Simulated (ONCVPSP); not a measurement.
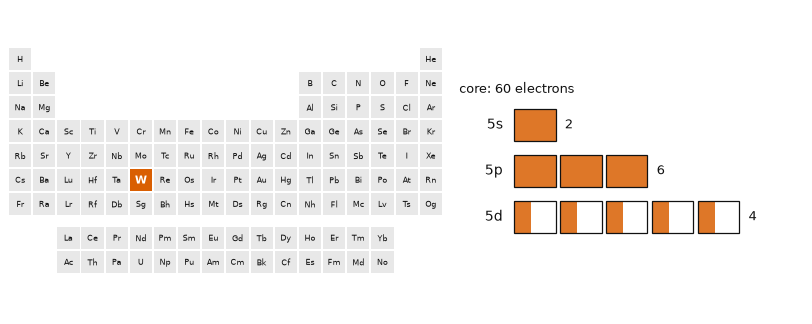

Fig. 1: Left, the place of tungsten in the periodic table; right, the valence shells of the reference configuration: a box for each of the 2l + 1 orbitals, shaded by the share of the shell that is filled, with the electron count at the right.

Run report: W, pseudopotential generation

System: tungsten (W, Z = 74), core [Kr] 4d10 4f14, reference valence 5s2 5p6 5d4 (an ion of charge +2), valence charge 14.
Method: ONCV potential, PBEsol, fully relativistic, made with ONCVPSP 4.0.1.

**Input file**
```
# ATOM AND REFERENCE CONFIGURATION
# atsym  z   nc   nv     iexc    psfile
  W 74.00   10    3  -116133      upf
#
#   n    l    f
    1    0    2.00
    2    0    2.00
    2    1    6.00
    3    0    2.00
    3    1    6.00
    3    2   10.00
    4    0    2.00
    4    1    6.00
    4    2   10.00
    4    3   14.00
    5    0    2.00
    5    1    6.00
    5    2    4.00
#
# PSEUDOPOTENTIAL AND OPTIMIZATION
# lmax
    3
#
#   l,   rc,      ep,       ncon, nbas, qcut
    0    1.40    0.00    5    9   10.00
    1    1.85    0.00    4    7    6.70
    2    2.75    0.00    4    9    4.80
    3    2.40    0.45    4    7    4.70
#
# LOCAL POTENTIAL
# lloc, lpopt,  rc(5),   dvloc0
    4    5    1.05    6.00
#
# VANDERBILT-KLEINMAN-BYLANDER PROJECTORs
# l, nproj, debl
    0    2    0.70
    1    3    2.00
    2    2    2.70
    3    2    2.50
#
# MODEL CORE CHARGE
# icmod, fcfact, rcfact
    3    1.75    1.20
#
# LOG DERIVATIVE ANALYSIS
# epsh1, epsh2, depsh
   -5.00    5.00    0.04
#
# OUTPUT GRID
# rlmax, drl
    6.00    0.01
#
# TEST CONFIGURATIONS
# ncnf
    4
# nvcnf
#   n    l    f
    4
    5    0    2.00
    5    1    6.00
    5    2    4.00
    6    0    2.00
#
    4
    5    0    2.00
    5    1    6.00
    5    2    4.00
    6    0    1.00
#
    3
    5    0    2.00
    5    1    6.00
    5    2    3.00
#
    5
    5    0    2.00
    5    1    6.00
    5    2    4.00
    6    0    1.00
    6    1    1.00
#
```

Hardware: 1 CPU thread, shared host.

Launched with:
```bash
oncvpspr.x < W.dat > W.out
```

**Output (extracts)**
```
ONCVPSP  (Optimized Norm-Conservinng Vanderbilt PSeudopotential)
relativistic version 4.0.1

#   n    l    f        energy (Ha)
    1    0    2.00    -2.5500549D+03
    2    0    2.00    -4.4032767D+02
    2    1    6.00    -3.7140941D+02    -4.2109900D+02
    3    0    2.00    -1.0184968D+02
    3    1    6.00    -8.2546828D+01    -9.3290189D+01
    3    2   10.00    -6.5801125D+01    -6.8137918D+01
    4    0    2.00    -2.1467720D+01
    4    1    6.00    -1.5427118D+01    -1.7920213D+01
    4    2   10.00    -9.1430367D+00    -9.6023735D+00
    4    3   14.00    -1.7723089D+00    -1.8545873D+00
    5    0    2.00    -3.4908922D+00
    5    1    6.00    -2.0782350D+00    -2.4404111D+00
    5    2    4.00    -7.1902020D-01    -7.4991028D-01

Reference configufation results
  iterations    29
  all-electron total energy (Ha)   -1.61602044D+04

Begin loop to  construct optimized pseudo wave functions
and semi-local pseudopoentials for all angular momenta

WARNING wellstate: negative energy specified for n= 6 l=  0
WARNING scattering state with energy  0.25000000
WARNING will be used for the first projector

   Wellstate for l =  0  n =  7 kap= -1
     eigenvalue =   0.2500
     asymptotic potential =   0.7500
     half-point radius =  3.7063

Calculating optimized projector #   1

 for l=   0

    Fraction of norm inside rc  0.838329
    Optimizing pswf for qcut=  10.01 a_B^-1,  ecut=  50.14 Ha
    Residual kinetic energy error=  2.10D-06 Ha
 ERROR pspot:  first pseudo wave function has node,          program will stop
 ERROR pspot: try changing psp parameters for this l
```

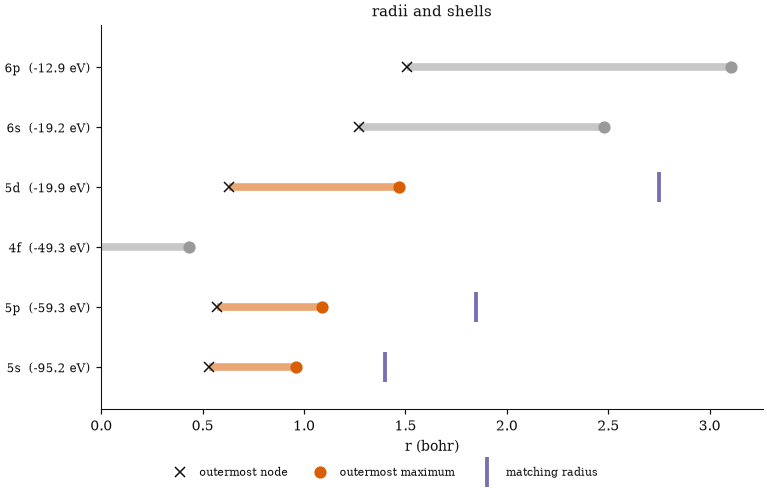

Fig. 2: Outer shells of the all-electron reference atom: each bar runs from the outermost node (or the nucleus) to the outermost maximum of u(r); the tick is the radius chosen for the pseudo-wave. Shells without a tick have no pseudo-wave of their own. Levels, nodes and maxima are from ld1.x, scalar-relativistic.

- Radii against the shells: 5s: 1.40 bohr, outside the maximum; 5p: 1.85 bohr, outside the maximum; 5d: 2.75 bohr, outside the maximum.

**What the run reported**

- outcome: ended with an error

**Diagnosis**

The generator stopped with the message “ERROR pspot: first pseudo wave function has node, program will stop”. In words: the optimised pseudo-wave of the first projector has a node, so the radial equation cannot be inverted for a potential. It was at work on the s channel when it stopped.

The ONCVPSP run behind this lasted 0.28 s of wall time on one thread (processor not recorded).
